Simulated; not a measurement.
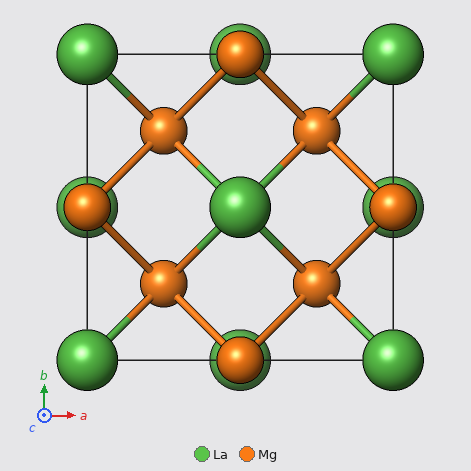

Drawn in the ball-and-stick manner and seen along the c axis. The edges of the conventional unit cell are marked.

Lattice: a = 7.518 Å, b = 7.518 Å, c = 7.518 Å, α = 90.00°, β = 90.00°, γ = 90.00°.

The composition is LaMg₃.

### Which of the Bravais lattices applies?

Face-centred cubic.

### What extended units do the bonds make?

The bonds build a three-dimensional framework.

Source of the structure: a structure type known for this compound. Earlier steps of the study may have refined or changed the cell and positions. A calculation with the program used it as input.

Timing: the PBE single point behind this took 2.9 s of wall time on 2 threads of Intel Xeon Platinum 8259CL (Skylake/Cascade Lake). Shared host; development build.
